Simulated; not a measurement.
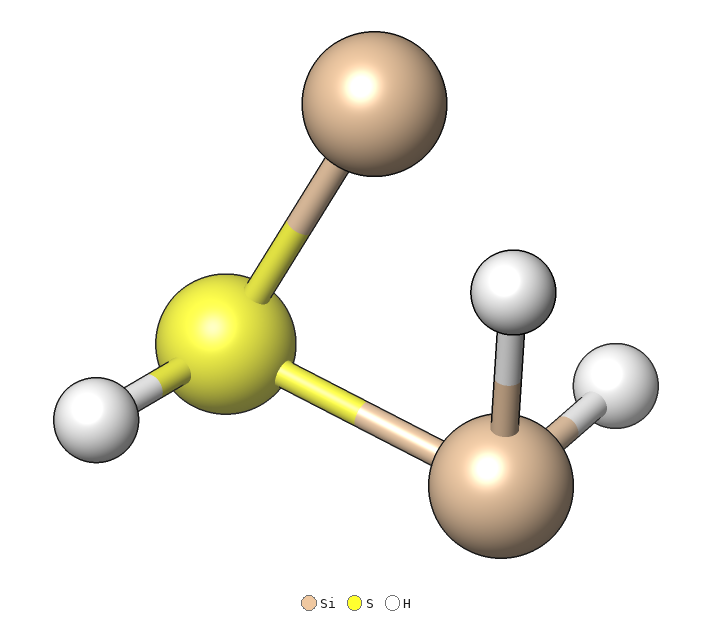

The species is neutral and a spin doublet. The computed structure is the end point of a PBE-D4/def2-SVP optimisation. No frequency run is at hand to confirm it as a minimum. Method: UKS PBE-D4/def2-SVP.

Q: Give the ⟨S²⟩ of the determinant at this level.

A: 0.755.

Q: Give the dipole moment at this level.

A: 1.30 D.

The run behind this (6 atoms in its input) took 52 s of wall time on 2 threads of Arm Neoverse V1. The host was shared, and the program was a development build.
